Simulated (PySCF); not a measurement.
## Electronic structure of C$_{6}$H$_{6}$F$_{2}$N$_{2}$ in real space

The calculation's input:

```
{"job": {"kind": "nmr", "xc": "PBE0", "basis": "pcSseg-1", "solvent": "acetonitrile", "pop": false}, "charge": 0, "multiplicity": 1}
C      2.357688     0.514725     0.653208
C      1.115544    -0.031804     0.036714
C      1.144807    -1.062835    -0.909947
N      0.062897    -1.576863    -1.457333
N     -1.111305    -1.141595    -1.136362
C     -1.240940    -0.167396    -0.250244
C     -2.650053     0.280189     0.063880
F     -3.391449    -0.741659     0.549834
F     -3.281188     0.727765    -1.045702
C     -0.147472     0.431523     0.374083
H      2.255055     1.579405     0.850356
H      3.216262     0.346877     0.008204
H      2.543104     0.013065     1.603415
H      2.079698    -1.491403    -1.243204
H     -2.671970     1.092361     0.810468
H     -0.280677     1.227646     1.092629
```

Run with:

```sh
OMP_NUM_THREADS=1 python ens_run.py task.json out
```

Geometry: GFN2-xTB.

These are results of PBE0/pcSseg-1, SCF density, in a acetonitrile solvent model, non-relativistic in PySCF, not measurements.

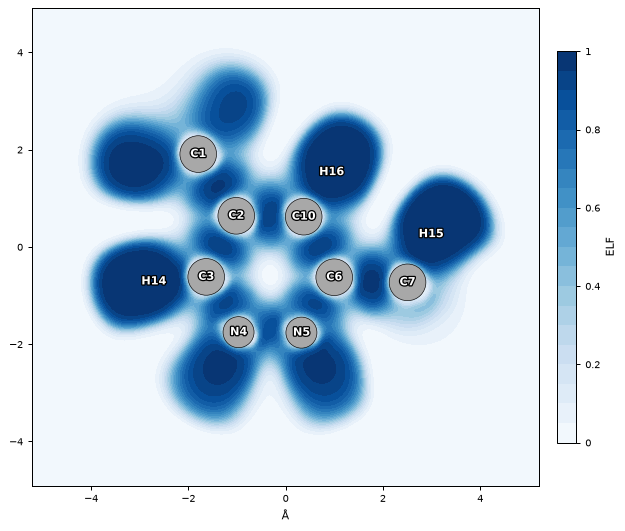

Figure 1. ELF on the plane of atoms C1, C2 and C3. Grey discs cover the atomic cores.

> Describe what can be read from this map.

The plane passes through C, N and H nuclei. N–N (1.29 Å): the ELF peaks at about 0.90 between the atoms (a covalent bond). C–N (1.32 Å): the ELF peaks at about 0.90 between the atoms; localised, covalent bonding. C–C (1.39 Å): the ELF peaks at about 0.95 between the atoms, as expected for a covalent bond. C–H (1.08 Å): the ELF climbs to about 1 towards the hydrogen, as it does in any bond to H (an ordinary covalent bond to hydrogen). C–C (1.49 Å): the ELF peaks at about 0.95 between the atoms (localised, covalent bonding). The ELF also peaks beside N4 and N5, away from the bonds: lone-pair regions.

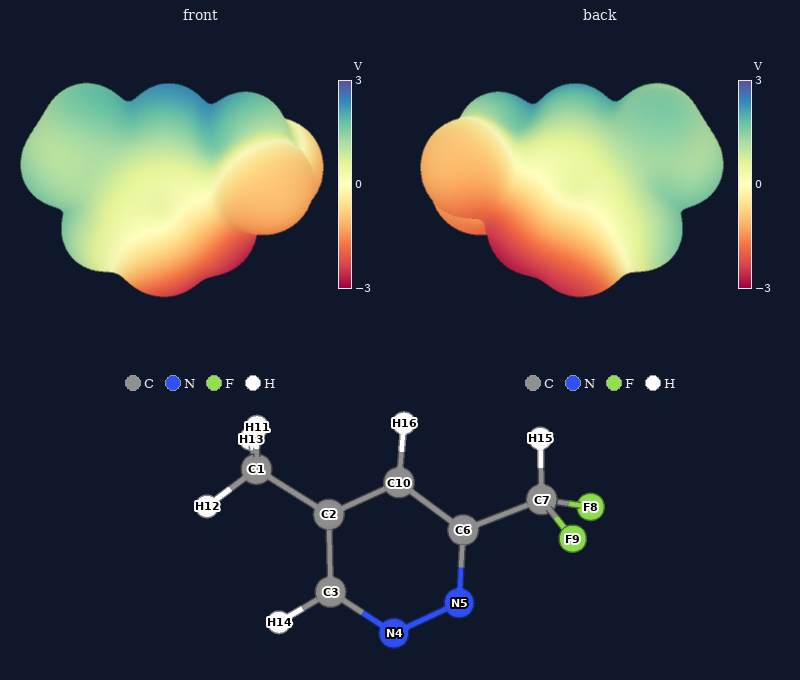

Figure 2. The molecular electrostatic potential painted on the density surface at 0.002 e/bohr³, seen from the front and from behind; the colour scale runs from red (negative) to blue (positive). The bare structure is drawn below in the same view.

> Describe the electrostatic potential map.

The most negative region (about −2.7 V, or −62 kcal/mol for a unit charge) lies over N5, the most positive (about +2.3 V, or +53 kcal/mol for a unit charge) over H15 and H16. N5 is a likely acceptor of a hydrogen bond.

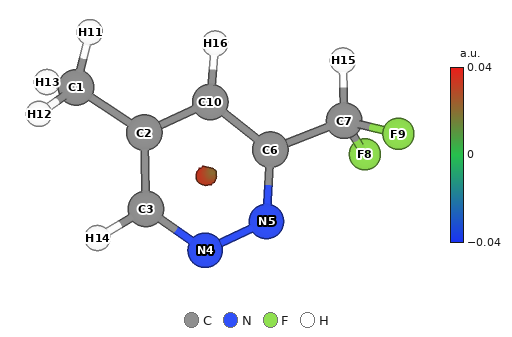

Figure 3. Non-covalent interaction (NCI) plot: the surface where the reduced density gradient is 0.5, for densities under 0.05 a.u., coloured by sign(λ₂)ρ; seen at a tilt.

> Identify the weak interactions.

Inside the ring or cage of C2, C3, N4, N5, C6 and C10: steric crowding (red).

Cost: the PBE0/pcSseg-1 NMR shielding run behind this (16 atoms in its input) needed 86 s on one thread of Intel Xeon at 2.5 GHz, with a peak memory of 1.1 GiB. The host was shared with other jobs, which can slow a run.
